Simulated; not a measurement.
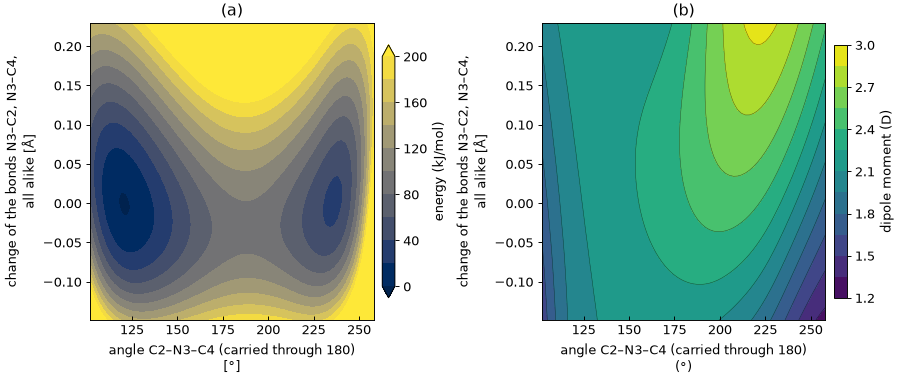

C₂H₄FNO₂, SMILES OC=NC(O)F. 
- The first coordinate is: angle C2–N3–C4 (carried through 180); the second: change of the bonds N3–C2, N3–C4, all alike.
- Nothing is relaxed (all other coordinates rigid).
- The scan uses an 11 × 11 grid.
- Points are written as (first, second).
- Energies are in kJ/mol, from the lowest grid point.
- All numbers below come from RKS PBE-D4/def2-SVP.

Panel (a) is the energy; panel (b) is the computed dipole moment, in D.

In the figure: filled contours, one colour for all values above the top of the scale. Between grid points the surface is interpolated.

**How does the dipole moment vary over the map, and what is it at the lowest grid point?**

Leaving out the highest fifth of the energies, it runs from 1.61 D at (101.9°, −0.073 Å) to 2.82 D at (226.9°, 0.192 Å). At the lowest grid point, (117.5°, 0.003 Å), it is 2.04 D.

Cost: the run behind this (10 atoms in its input) took 9.5 min on one thread of Arm Neoverse V2. Launch command: `dft run input.yaml --threads 1 --pin off --max-ram 2560MiB --backend cpu --events-out ev --progress --plain --runs-dir out`. The host was shared, and the program was a development build.
